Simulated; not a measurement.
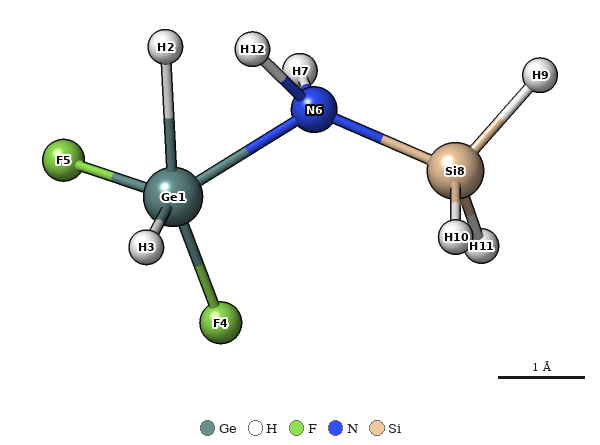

**Figure 1.** The input geometry (ball-and-stick view, seen on its broad side; atoms are numbered from 1 in the order of the input). Sticks mark near contacts. Bond lengths as drawn: F–Ge 1.74 to 1.77 Å, Ge–H 1.53 to 1.92 Å, Ge–N 1.98 Å, H–N 1.03 to 1.27 Å, H–Si 1.48 to 1.49 Å and N–Si 1.80 Å.

# Molecular dynamics, with input and output: GeSiNH$_{7}$F$_{2}$ (part 1 of 4)

The run: molecular dynamics of GeSiNH$_{7}$F$_{2}$. Method and program: RKS B3LYP/def2-SVP.

It belongs to a series of runs on one base structure; here: dynamics from the highest image of the converged band. Figures and captions count atoms from 1; the log counts them from 0 in places.

Input file:
```yaml
crystal:
  periodic: [false, false, false]
  atoms:
    - { symbol: Ge, position_ang: [-0.303702, 0.089232, 0.03727] }
    - { symbol: H, position_ang: [0.000889, -1.375832, 1.232816] }
    - { symbol: H, position_ang: [1.061153, 0.652471, 0.44272] }
    - { symbol: F, position_ang: [-0.981631, 1.516271, -0.761384] }
    - { symbol: F, position_ang: [-0.453481, -1.02541, -1.286137] }
    - { symbol: "N", position_ang: [-1.826569, -0.102464, 1.282307] }
    - { symbol: H, position_ang: [-2.510527, -0.701978, 0.805266] }
    - { symbol: Si, position_ang: [-2.579627, 1.301158, 2.119877] }
    - { symbol: H, position_ang: [-3.350133, 0.787414, 3.285072] }
    - { symbol: H, position_ang: [-1.454798, 2.154993, 2.578918] }
    - { symbol: H, position_ang: [-3.480887, 2.045628, 1.203454] }
    - { symbol: H, position_ang: [-0.927288, -0.941385, 1.617916] }
basis:
  gaussian: { orbitals: def2-SVP }
hamiltonian:
  xc: b3lyp
md:
  timestep: 0.5
  n_steps: 200
  ensemble: nve
  temperature: 300.0
  initial_velocities: maxwell_boltzmann
  seed: 3277
```

Machine: 4 threads of Arm Neoverse V2, 24 GiB of memory available, shared host.

Launched with:
```bash
dft run input.yaml --threads 4 --pin off --max-ram 5120MiB --backend cpu --events-out ev --progress --plain --runs-dir out
```

Output:
```
Engine: dft, aarch64-unknown-linux-gnu
Functional definition: B3LYP
  parameter a0 = 0.2
  parameter ax = 0.72
  parameter ac = 0.81
  exchange = (1 - a0 - ax)*slater_x + ax*b88_x + a0*exact_x
  correlation = (1 - ac)*vwn_rpa_c + ac*lyp_c
1333 factors; integrals over basis functions are off by at most 3.1e-4 eV
mean field evaluation 1: about -71413.1501 eV, gradient 6.7e1 eV
mean field evaluation 2: about -71398.4675 eV, gradient 1.1e2 eV
mean field evaluation 4: about -71420.6734 eV, gradient 3.9e0 eV
mean field evaluation 8: about -71420.7169 eV, gradient 4.4e-2 eV
mean field -71420.71691495 eV, -2624.6629359237 hartree, gradient 5.1e-5 eV, S^2 0.000000; 0 other end points of the search recorded, 0 dependent functions left out
the calculation of the forces begins
reference -71420.71719681 eV, -2624.6629462821 hartree; 39, 39 occupied and 88, 88 virtual orbitals, 1333 factors
md step     0: t =     0.00 fs  T =   300.0 K  F+E_penalty+E_count = -71420.71691495 eV  E_kin = 0.387780 eV  conserved = -71420.32913495 eV  (25 SCF iters)
these checks for a lower state are left out or cut short: starts, cluster_reference, orbital_swaps, neighbouring_geometries, increment
1333 factors; integrals over basis functions are off by at most 3.1e-4 eV
mean field evaluation 16: about -71420.6981 eV, gradient 9.4e-1 eV
mean field -71420.71182478 eV, -2624.6627488635 hartree, gradient 9.1e-6 eV, S^2 0.000000; 0 other end points of the search recorded, 0 dependent functions left out
the calculation of the forces begins
reference -71420.71210659 eV, -2624.6627592198 hartree; 39, 39 occupied and 88, 88 virtual orbitals, 1333 factors
md step     1: t =     0.50 fs  T =   296.1 K  F+E_penalty+E_count = -71420.71182478 eV  E_kin = 0.382715 eV  conserved = -71420.32910929 eV  (30 SCF iters)
[... from here on the SCF iterations and repeated set-up lines of each step are left out, up to the last step ...]
md step     2: t =     1.00 fs  T =   285.0 K  F+E_penalty+E_count = -71420.69740675 eV  E_kin = 0.368419 eV  conserved = -71420.32898792 eV  (31 SCF iters)
md step     3: t =     1.50 fs  T =   268.4 K  F+E_penalty+E_count = -71420.67567380 eV  E_kin = 0.346891 eV  conserved = -71420.32878313 eV  (30 SCF iters)
md step     4: t =     2.00 fs  T =   248.7 K  F+E_penalty+E_count = -71420.64993995 eV  E_kin = 0.321416 eV  conserved = -71420.32852357 eV  (31 SCF iters)
md step     5: t =     2.50 fs  T =   229.1 K  F+E_penalty+E_count = -71420.62436072 eV  E_kin = 0.296110 eV  conserved = -71420.32825065 eV  (30 SCF iters)
md step     6: t =     3.00 fs  T =   213.0 K  F+E_penalty+E_count = -71420.60328581 eV  E_kin = 0.275277 eV  conserved = -71420.32800907 eV  (30 SCF iters)
md step     7: t =     3.50 fs  T =   203.3 K  F+E_penalty+E_count = -71420.59056421 eV  E_kin = 0.262729 eV  conserved = -71420.32783507 eV  (31 SCF iters)
md step     8: t =     4.00 fs  T =   202.1 K  F+E_penalty+E_count = -71420.58898038 eV  E_kin = 0.261234 eV  conserved = -71420.32774682 eV  (30 SCF iters)
md step     9: t =     4.50 fs  T =   210.6 K  F+E_penalty+E_count = -71420.59997157 eV  E_kin = 0.272231 eV  conserved = -71420.32774087 eV  (30 SCF iters)
md step    10: t =     5.00 fs  T =   228.9 K  F+E_penalty+E_count = -71420.62368177 eV  E_kin = 0.295885 eV  conserved = -71420.32779722 eV  (29 SCF iters)
md step    11: t =     5.50 fs  T =   256.4 K  F+E_penalty+E_count = -71420.65927290 eV  E_kin = 0.331378 eV  conserved = -71420.32789454 eV  (29 SCF iters)
md step    12: t =     6.00 fs  T =   291.9 K  F+E_penalty+E_count = -71420.70527922 eV  E_kin = 0.377249 eV  conserved = -71420.32802985 eV  (29 SCF iters)
md step    13: t =     6.50 fs  T =   333.8 K  F+E_penalty+E_count = -71420.75971225 eV  E_kin = 0.431473 eV  conserved = -71420.32823920 eV  (29 SCF iters)
md step    14: t =     7.00 fs  T =   379.9 K  F+E_penalty+E_count = -71420.81962667 eV  E_kin = 0.491019 eV  conserved = -71420.32860796 eV  (29 SCF iters)
md step    15: t =     7.50 fs  T =   426.1 K  F+E_penalty+E_count = -71420.88004378 eV  E_kin = 0.550801 eV  conserved = -71420.32924267 eV  (30 SCF iters)
md step    16: t =     8.00 fs  T =   466.2 K  F+E_penalty+E_count = -71420.93272841 eV  E_kin = 0.602572 eV  conserved = -71420.33015685 eV  (27 SCF iters)
md step    17: t =     8.50 fs  T =   491.7 K  F+E_penalty+E_count = -71420.96662401 eV  E_kin = 0.635606 eV  conserved = -71420.33101803 eV  (30 SCF iters)
md step    18: t =     9.00 fs  T =   497.0 K  F+E_penalty+E_count = -71420.97339121 eV  E_kin = 0.642431 eV  conserved = -71420.33096003 eV  (30 SCF iters)
md step    19: t =     9.50 fs  T =   487.9 K  F+E_penalty+E_count = -71420.95976367 eV  E_kin = 0.630614 eV  conserved = -71420.32914925 eV  (30 SCF iters)
md step    20: t =    10.00 fs  T =   487.8 K  F+E_penalty+E_count = -71420.95700190 eV  E_kin = 0.630482 eV  conserved = -71420.32652031 eV  (30 SCF iters)
md step    21: t =    10.50 fs  T =   524.9 K  F+E_penalty+E_count = -71421.00451316 eV  E_kin = 0.678531 eV  conserved = -71420.32598170 eV  (30 SCF iters)
md step    22: t =    11.00 fs  T =   604.3 K  F+E_penalty+E_count = -71421.10957884 eV  E_kin = 0.781110 eV  conserved = -71420.32846889 eV  (31 SCF iters)
md step    23: t =    11.50 fs  T =   699.5 K  F+E_penalty+E_count = -71421.23548416 eV  E_kin = 0.904190 eV  conserved = -71420.33129376 eV  (31 SCF iters)
md step    24: t =    12.00 fs  T =   778.3 K  F+E_penalty+E_count = -71421.33821335 eV  E_kin = 1.006001 eV  conserved = -71420.33221187 eV  (31 SCF iters)
md step    25: t =    12.50 fs  T =   826.7 K  F+E_penalty+E_count = -71421.40001496 eV  E_kin = 1.068593 eV  conserved = -71420.33142152 eV  (30 SCF iters)
md step    26: t =    13.00 fs  T =   850.7 K  F+E_penalty+E_count = -71421.42957312 eV  E_kin = 1.099553 eV  conserved = -71420.33001994 eV  (30 SCF iters)
md step    27: t =    13.50 fs  T =   864.9 K  F+E_penalty+E_count = -71421.44676196 eV  E_kin = 1.118009 eV  conserved = -71420.32875323 eV  (30 SCF iters)
md step    28: t =    14.00 fs  T =   884.1 K  F+E_penalty+E_count = -71421.47075412 eV  E_kin = 1.142843 eV  conserved = -71420.32791116 eV  (30 SCF iters)
md step    29: t =    14.50 fs  T =   918.4 K  F+E_penalty+E_count = -71421.51470782 eV  E_kin = 1.187135 eV  conserved = -71420.32757256 eV  (31 SCF iters)
md step    30: t =    15.00 fs  T =   971.8 K  F+E_penalty+E_count = -71421.58391296 eV  E_kin = 1.256103 eV  conserved = -71420.32780984 eV  (30 SCF iters)
md step    31: t =    15.50 fs  T =  1041.1 K  F+E_penalty+E_count = -71421.67450863 eV  E_kin = 1.345764 eV  conserved = -71420.32874415 eV  (30 SCF iters)
md step    32: t =    16.00 fs  T =  1115.2 K  F+E_penalty+E_count = -71421.77190790 eV  E_kin = 1.441460 eV  conserved = -71420.33044767 eV  (30 SCF iters)
md step    33: t =    16.50 fs  T =  1174.4 K  F+E_penalty+E_count = -71421.85065281 eV  E_kin = 1.518065 eV  conserved = -71420.33258814 eV  (29 SCF iters)
md step    34: t =    17.00 fs  T =  1197.1 K  F+E_penalty+E_count = -71421.88123902 eV  E_kin = 1.547405 eV  conserved = -71420.33383443 eV  (26 SCF iters)
md step    35: t =    17.50 fs  T =  1175.5 K  F+E_penalty+E_count = -71421.85150235 eV  E_kin = 1.519495 eV  conserved = -71420.33200741 eV  (29 SCF iters)
md step    36: t =    18.00 fs  T =  1136.5 K  F+E_penalty+E_count = -71421.79616460 eV  E_kin = 1.469057 eV  conserved = -71420.32710710 eV  (30 SCF iters)
md step    37: t =    18.50 fs  T =  1133.5 K  F+E_penalty+E_count = -71421.78957432 eV  E_kin = 1.465109 eV  conserved = -71420.32446543 eV  (29 SCF iters)
md step    38: t =    19.00 fs  T =  1192.5 K  F+E_penalty+E_count = -71421.86926873 eV  E_kin = 1.541420 eV  conserved = -71420.32784875 eV  (31 SCF iters)
md step    39: t =    19.50 fs  T =  1279.7 K  F+E_penalty+E_count = -71421.98671854 eV  E_kin = 1.654190 eV  conserved = -71420.33252873 eV  (29 SCF iters)
md step    40: t =    20.00 fs  T =  1342.9 K  F+E_penalty+E_count = -71422.06967821 eV  E_kin = 1.735860 eV  conserved = -71420.33381867 eV  (30 SCF iters)
md step    41: t =    20.50 fs  T =  1360.9 K  F+E_penalty+E_count = -71422.09134607 eV  E_kin = 1.759037 eV  conserved = -71420.33230862 eV  (29 SCF iters)
md step    42: t =    21.00 fs  T =  1345.1 K  F+E_penalty+E_count = -71422.06886497 eV  E_kin = 1.738737 eV  conserved = -71420.33012819 eV  (27 SCF iters)
md step    43: t =    21.50 fs  T =  1319.0 K  F+E_penalty+E_count = -71422.03343057 eV  E_kin = 1.704996 eV  conserved = -71420.32843427 eV  (27 SCF iters)
md step    44: t =    22.00 fs  T =  1302.5 K  F+E_penalty+E_count = -71422.01105697 eV  E_kin = 1.683547 eV  conserved = -71420.32751001 eV  (27 SCF iters)
md step    45: t =    22.50 fs  T =  1306.8 K  F+E_penalty+E_count = -71422.01645991 eV  E_kin = 1.689119 eV  conserved = -71420.32734109 eV  (31 SCF iters)
md step    46: t =    23.00 fs  T =  1334.0 K  F+E_penalty+E_count = -71422.05231233 eV  E_kin = 1.724379 eV  conserved = -71420.32793368 eV  (30 SCF iters)
md step    47: t =    23.50 fs  T =  1376.8 K  F+E_penalty+E_count = -71422.10902355 eV  E_kin = 1.779673 eV  conserved = -71420.32935022 eV  (31 SCF iters)
md step    48: t =    24.00 fs  T =  1418.1 K  F+E_penalty+E_count = -71422.16448335 eV  E_kin = 1.833012 eV  conserved = -71420.33147161 eV  (29 SCF iters)
md step    49: t =    24.50 fs  T =  1434.3 K  F+E_penalty+E_count = -71422.18747102 eV  E_kin = 1.854010 eV  conserved = -71420.33346057 eV  (29 SCF iters)
md step    50: t =    25.00 fs  T =  1407.3 K  F+E_penalty+E_count = -71422.15242775 eV  E_kin = 1.819110 eV  conserved = -71420.33331737 eV  (30 SCF iters)
md step    51: t =    25.50 fs  T =  1345.9 K  F+E_penalty+E_count = -71422.06916042 eV  E_kin = 1.739746 eV  conserved = -71420.32941457 eV  (29 SCF iters)
md step    52: t =    26.00 fs  T =  1296.5 K  F+E_penalty+E_count = -71422.00061615 eV  E_kin = 1.675805 eV  conserved = -71420.32481113 eV  (27 SCF iters)
md step    53: t =    26.50 fs  T =  1305.9 K  F+E_penalty+E_count = -71422.01362763 eV  E_kin = 1.687990 eV  conserved = -71420.32563809 eV  (31 SCF iters)
md step    54: t =    27.00 fs  T =  1366.1 K  F+E_penalty+E_count = -71422.09647051 eV  E_kin = 1.765782 eV  conserved = -71420.33068829 eV  (31 SCF iters)
md step    55: t =    27.50 fs  T =  1424.2 K  F+E_penalty+E_count = -71422.17456492 eV  E_kin = 1.840870 eV  conserved = -71420.33369541 eV  (30 SCF iters)
md step    56: t =    28.00 fs  T =  1441.8 K  F+E_penalty+E_count = -71422.19679055 eV  E_kin = 1.863706 eV  conserved = -71420.33308411 eV  (29 SCF iters)
md step    57: t =    28.50 fs  T =  1419.0 K  F+E_penalty+E_count = -71422.16516578 eV  E_kin = 1.834255 eV  conserved = -71420.33091098 eV  (30 SCF iters)
md step    58: t =    29.00 fs  T =  1377.3 K  F+E_penalty+E_count = -71422.10913844 eV  E_kin = 1.780237 eV  conserved = -71420.32890166 eV  (29 SCF iters)
md step    59: t =    29.50 fs  T =  1339.3 K  F+E_penalty+E_count = -71422.05888998 eV  E_kin = 1.731239 eV  conserved = -71420.32765136 eV  (30 SCF iters)
md step    60: t =    30.00 fs  T =  1320.6 K  F+E_penalty+E_count = -71422.03417622 eV  E_kin = 1.706974 eV  conserved = -71420.32720217 eV  (31 SCF iters)
md step    61: t =    30.50 fs  T =  1326.6 K  F+E_penalty+E_count = -71422.04232682 eV  E_kin = 1.714821 eV  conserved = -71420.32750540 eV  (30 SCF iters)
md step    62: t =    31.00 fs  T =  1353.8 K  F+E_penalty+E_count = -71422.07849962 eV  E_kin = 1.749914 eV  conserved = -71420.32858542 eV  (30 SCF iters)
md step    63: t =    31.50 fs  T =  1388.8 K  F+E_penalty+E_count = -71422.12562770 eV  E_kin = 1.795194 eV  conserved = -71420.33043377 eV  (30 SCF iters)
md step    64: t =    32.00 fs  T =  1410.4 K  F+E_penalty+E_count = -71422.15574425 eV  E_kin = 1.823142 eV  conserved = -71420.33260258 eV  (30 SCF iters)
md step    65: t =    32.50 fs  T =  1396.6 K  F+E_penalty+E_count = -71422.13882442 eV  E_kin = 1.805227 eV  conserved = -71420.33359745 eV  (29 SCF iters)
md step    66: t =    33.00 fs  T =  1342.5 K  F+E_penalty+E_count = -71422.06659683 eV  E_kin = 1.735356 eV  conserved = -71420.33124085 eV  (28 SCF iters)
md step    67: t =    33.50 fs  T =  1280.5 K  F+E_penalty+E_count = -71421.98126645 eV  E_kin = 1.655111 eV  conserved = -71420.32615553 eV  (29 SCF iters)
md step    68: t =    34.00 fs  T =  1264.7 K  F+E_penalty+E_count = -71421.95904476 eV  E_kin = 1.634792 eV  conserved = -71420.32425293 eV  (29 SCF iters)
md step    69: t =    34.50 fs  T =  1314.0 K  F+E_penalty+E_count = -71422.02686327 eV  E_kin = 1.698511 eV  conserved = -71420.32835193 eV  (29 SCF iters)
md step    70: t =    35.00 fs  T =  1387.0 K  F+E_penalty+E_count = -71422.12566425 eV  E_kin = 1.792780 eV  conserved = -71420.33288404 eV  (28 SCF iters)
md step    71: t =    35.50 fs  T =  1431.7 K  F+E_penalty+E_count = -71422.18435511 eV  E_kin = 1.850628 eV  conserved = -71420.33372662 eV  (26 SCF iters)
md step    72: t =    36.00 fs  T =  1431.7 K  F+E_penalty+E_count = -71422.18255088 eV  E_kin = 1.850574 eV  conserved = -71420.33197660 eV  (29 SCF iters)
md step    73: t =    36.50 fs  T =  1401.6 K  F+E_penalty+E_count = -71422.14144976 eV  E_kin = 1.811688 eV  conserved = -71420.32976199 eV  (29 SCF iters)
md step    74: t =    37.00 fs  T =  1365.5 K  F+E_penalty+E_count = -71422.09318057 eV  E_kin = 1.765062 eV  conserved = -71420.32811814 eV  (29 SCF iters)
md step    75: t =    37.50 fs  T =  1342.9 K  F+E_penalty+E_count = -71422.06315865 eV  E_kin = 1.735891 eV  conserved = -71420.32726802 eV  (29 SCF iters)
md step    76: t =    38.00 fs  T =  1344.4 K  F+E_penalty+E_count = -71422.06494618 eV  E_kin = 1.737754 eV  conserved = -71420.32719209 eV  (29 SCF iters)
md step    77: t =    38.50 fs  T =  1370.7 K  F+E_penalty+E_count = -71422.09970824 eV  E_kin = 1.771802 eV  conserved = -71420.32790593 eV  (29 SCF iters)
md step    78: t =    39.00 fs  T =  1413.0 K  F+E_penalty+E_count = -71422.15594684 eV  E_kin = 1.826484 eV  conserved = -71420.32946269 eV  (30 SCF iters)
md step    79: t =    39.50 fs  T =  1452.8 K  F+E_penalty+E_count = -71422.20952325 eV  E_kin = 1.877854 eV  conserved = -71420.33166974 eV  (30 SCF iters)
md step    80: t =    40.00 fs  T =  1465.9 K  F+E_penalty+E_count = -71422.22833993 eV  E_kin = 1.894828 eV  conserved = -71420.33351163 eV  (30 SCF iters)
md step    81: t =    40.50 fs  T =  1436.5 K  F+E_penalty+E_count = -71422.18967298 eV  E_kin = 1.856816 eV  conserved = -71420.33285745 eV  (29 SCF iters)
md step    82: t =    41.00 fs  T =  1379.0 K  F+E_penalty+E_count = -71422.11100200 eV  E_kin = 1.782484 eV  conserved = -71420.32851787 eV  (30 SCF iters)
md step    83: t =    41.50 fs  T =  1343.1 K  F+E_penalty+E_count = -71422.06058413 eV  E_kin = 1.736109 eV  conserved = -71420.32447516 eV  (30 SCF iters)
md step    84: t =    42.00 fs  T =  1369.5 K  F+E_penalty+E_count = -71422.09654463 eV  E_kin = 1.770189 eV  conserved = -71420.32635592 eV  (30 SCF iters)
md step    85: t =    42.50 fs  T =  1439.5 K  F+E_penalty+E_count = -71422.19212936 eV  E_kin = 1.860638 eV  conserved = -71420.33149151 eV  (29 SCF iters)
md step    86: t =    43.00 fs  T =  1498.2 K  F+E_penalty+E_count = -71422.27048580 eV  E_kin = 1.936573 eV  conserved = -71420.33391288 eV  (29 SCF iters)
md step    87: t =    43.50 fs  T =  1512.9 K  F+E_penalty+E_count = -71422.28852543 eV  E_kin = 1.955611 eV  conserved = -71420.33291451 eV  (29 SCF iters)
md step    88: t =    44.00 fs  T =  1488.4 K  F+E_penalty+E_count = -71422.25456434 eV  E_kin = 1.923878 eV  conserved = -71420.33068599 eV  (29 SCF iters)
md step    89: t =    44.50 fs  T =  1447.3 K  F+E_penalty+E_count = -71422.19954006 eV  E_kin = 1.870776 eV  conserved = -71420.32876400 eV  (27 SCF iters)
md step    90: t =    45.00 fs  T =  1411.9 K  F+E_penalty+E_count = -71422.15263193 eV  E_kin = 1.825016 eV  conserved = -71420.32761640 eV  (29 SCF iters)
md step    91: t =    45.50 fs  T =  1396.3 K  F+E_penalty+E_count = -71422.13208516 eV  E_kin = 1.804834 eV  conserved = -71420.32725146 eV  (30 SCF iters)
md step    92: t =    46.00 fs  T =  1405.1 K  F+E_penalty+E_count = -71422.14384186 eV  E_kin = 1.816205 eV  conserved = -71420.32763689 eV  (30 SCF iters)
md step    93: t =    46.50 fs  T =  1433.4 K  F+E_penalty+E_count = -71422.18167680 eV  E_kin = 1.852860 eV  conserved = -71420.32881675 eV  (29 SCF iters)
md step    94: t =    47.00 fs  T =  1467.0 K  F+E_penalty+E_count = -71422.22698582 eV  E_kin = 1.896228 eV  conserved = -71420.33075827 eV  (29 SCF iters)
md step    95: t =    47.50 fs  T =  1483.6 K  F+E_penalty+E_count = -71422.25064029 eV  E_kin = 1.917751 eV  conserved = -71420.33288945 eV  (29 SCF iters)
md step    96: t =    48.00 fs  T =  1462.4 K  F+E_penalty+E_count = -71422.22377689 eV  E_kin = 1.890260 eV  conserved = -71420.33351665 eV  (28 SCF iters)
md step    97: t =    48.50 fs  T =  1403.0 K  F+E_penalty+E_count = -71422.14407252 eV  E_kin = 1.813493 eV  conserved = -71420.33057953 eV  (28 SCF iters)
md step    98: t =    49.00 fs  T =  1343.0 K  F+E_penalty+E_count = -71422.06159298 eV  E_kin = 1.736011 eV  conserved = -71420.32558225 eV  (28 SCF iters)
md step    99: t =    49.50 fs  T =  1334.8 K  F+E_penalty+E_count = -71422.05010855 eV  E_kin = 1.725344 eV  conserved = -71420.32476458 eV  (30 SCF iters)
md step   100: t =    50.00 fs  T =  1386.0 K  F+E_penalty+E_count = -71422.12104322 eV  E_kin = 1.791607 eV  conserved = -71420.32943592 eV  (28 SCF iters)
md step   101: t =    50.50 fs  T =  1449.1 K  F+E_penalty+E_count = -71422.20652564 eV  E_kin = 1.873064 eV  conserved = -71420.33346137 eV  (28 SCF iters)
md step   102: t =    51.00 fs  T =  1476.2 K  F+E_penalty+E_count = -71422.24182737 eV  E_kin = 1.908149 eV  conserved = -71420.33367807 eV  (28 SCF iters)
md step   103: t =    51.50 fs  T =  1457.8 K  F+E_penalty+E_count = -71422.21602925 eV  E_kin = 1.884364 eV  conserved = -71420.33166498 eV  (28 SCF iters)
md step   104: t =    52.00 fs  T =  1412.3 K  F+E_penalty+E_count = -71422.15503091 eV  E_kin = 1.825596 eV  conserved = -71420.32943453 eV  (29 SCF iters)
```

The B3LYP/def2-SVP dynamics run behind this (12 atoms in its input) took 7 min (wall time) on 4 threads of Arm Neoverse V2. The machine was shared with other jobs. The program was a development build.
